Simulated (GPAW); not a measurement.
Geometry relaxation, with input and output: SiHOF (part 3 of 3)

Continued. System: SiHOF. Method: WC/real-space grid, scalar-relativistic datasets (GPAW 26.7.0). The geometry comes from this level: GFN2-xTB.

Geometry of the input (Å):
```
O  -0.5607  0.7358  -0.1787
Si 0.2701  0.0782  1.0294
F  0.9032  -1.2144  0.2263
H  -0.6125  0.4003  -1.0770
```

## Trajectory as extended XYZ (Å, eV, eV/Å), 7 frames, from step=0 to step=6
```
4
Properties=species:S:1:pos:R:3:forces:R:3 step=0 energy=-21.98528
O     5.0518    6.9502    5.8982   -0.8757   1.1808  -0.3248
Si    5.8826    6.2926    7.1064    0.7000  -0.7104   0.6647
F     6.5157    5.0000    6.3032    0.1659  -0.1453   0.1436
H     5.0000    6.6147    5.0000    0.0399  -0.3081  -0.5504
4
Properties=species:S:1:pos:R:3:forces:R:3 step=1 energy=-22.02415
O     5.0393    6.9671    5.8936   -0.3624   0.5342   0.0187
Si    5.8926    6.2825    7.1159    0.1148  -0.1922  -0.0699
F     6.5181    4.9979    6.3053    0.1697  -0.1928   0.0837
H     5.0006    6.6103    4.9921    0.0763  -0.1469  -0.0826
4
Properties=species:S:1:pos:R:3:forces:R:3 step=2 energy=-22.03312
O     5.0307    6.9796    5.8935   -0.1717   0.1906  -0.0771
Si    5.8959    6.2775    7.1154   -0.0691  -0.0022  -0.2404
F     6.5218    4.9938    6.3072    0.1375  -0.1759   0.0352
H     5.0022    6.6068    4.9897    0.0745   0.0025   0.2377
4
Properties=species:S:1:pos:R:3:forces:R:3 step=3 energy=-22.03821
O     5.0222    6.9906    5.8914    0.0078   0.0100   0.0822
Si    5.8967    6.2745    7.1108   -0.1620   0.1016  -0.3084
F     6.5266    4.9880    6.3090    0.0911  -0.1248   0.0130
H     5.0045    6.6050    4.9931    0.0479   0.0154   0.1811
4
Properties=species:S:1:pos:R:3:forces:R:3 step=4 energy=-22.04156
O     5.0164    6.9988    5.8919    0.0603  -0.0753   0.0269
Si    5.8948    6.2738    7.1028   -0.1100   0.0783  -0.1927
F     6.5314    4.9820    6.3105    0.0298  -0.0495   0.0140
H     5.0069    6.6037    4.9975    0.0177   0.0444   0.1486
4
Properties=species:S:1:pos:R:3:forces:R:3 step=5 energy=-22.04276
O     5.0145    7.0016    5.8922    0.0274  -0.0214   0.0402
Si    5.8926    6.2744    7.0964   -0.0240   0.0182  -0.0474
F     6.5340    4.9785    6.3115   -0.0129  -0.0012   0.0137
H     5.0082    6.6038    5.0018   -0.0026   0.0101   0.0089
4
Properties=species:S:1:pos:R:3:forces:R:3 step=6 energy=-22.04262
O     5.0148    7.0014    5.8929    0.0032  -0.0047  -0.0015
Si    5.8921    6.2748    7.0953    0.0022   0.0010  -0.0002
F     6.5339    4.9784    6.3118   -0.0125  -0.0035   0.0086
H     5.0082    6.6040    5.0022   -0.0046   0.0124   0.0076
```

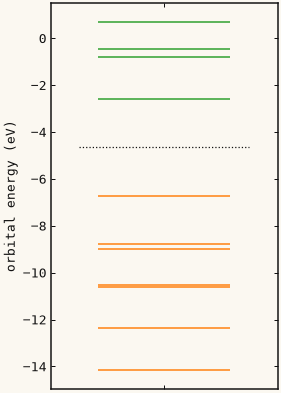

Orbital energies near the frontier; the dotted line parts filled from empty levels, and levels within 0.02 eV of each other stand side by side. Highest filled −6.72 eV, lowest empty −2.58 eV, 4.14 eV apart.

## Summary

```json
{"quantity": "outcome", "value": "converged"}
{"quantity": "energy relative to the program's reference atoms", "value": "−22.0426 eV"}
{"quantity": "largest force", "value": "0.016 eV/Å"}
{"quantity": "HOMO", "value": "−6.72 eV"}
{"quantity": "LUMO", "value": "−2.58 eV"}
{"quantity": "dipole moment", "value": "0.87 D"}
{"quantity": "hardware", "value": "1 thread of Arm Neoverse V2, 112 GiB of memory available, shared host"}
{"quantity": "wall time", "value": "3 min"}
{"quantity": "peak memory", "value": "1.1 GiB"}
```

Settings noted for this run: h set to 0.15 (from 0.2); smear set to methfessel-paxton; width set to 0.5. Further notes kept with the run: datasets made with stock radii, not tested.
